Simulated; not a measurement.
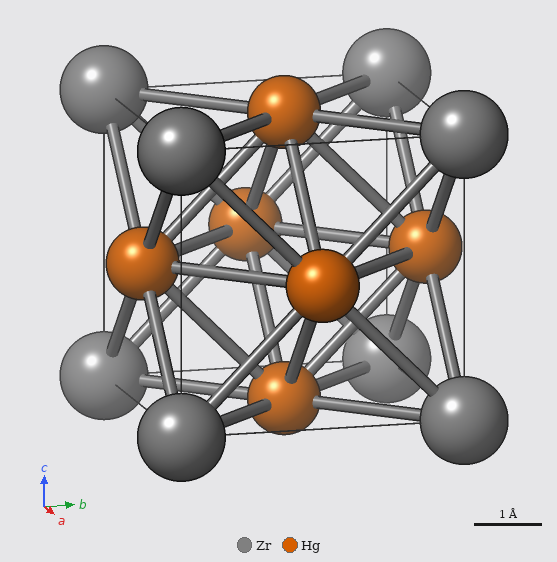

A ball-and-stick rendering, viewed slightly off an axis. The parallelepiped is the conventional unit cell.

Lattice: a = 4.44 Å, b = 4.44 Å, c = 4.44 Å, α = 90.00°, β = 90.00°, γ = 90.00°.

### Formula?

ZrHg$_{3}$. The cell holds 1 Zr, 3 Hg, counting shared atoms by their share.

### Which space group does it belong to?

Pm-3m (No. 221), with Zr on 1a and Hg on 3c.

### To which structure type does it belong?

Cu₃Au (L1₂) type.

### How do the bonded atoms link up through the crystal?

The bonds build a three-dimensional framework.

Source of the structure: a structure type known for this compound. Earlier steps of the study may have refined or changed the cell and positions. It was run through an electronic-structure code as a DFT input.

Time and hardware: the PBE single point with spin-orbit coupling behind this (4 atoms in its input) took 1.9 min of wall time on 8 threads of Arm Neoverse V1, with a peak memory of 2.1 GiB. The host was shared, and the program was a development build.
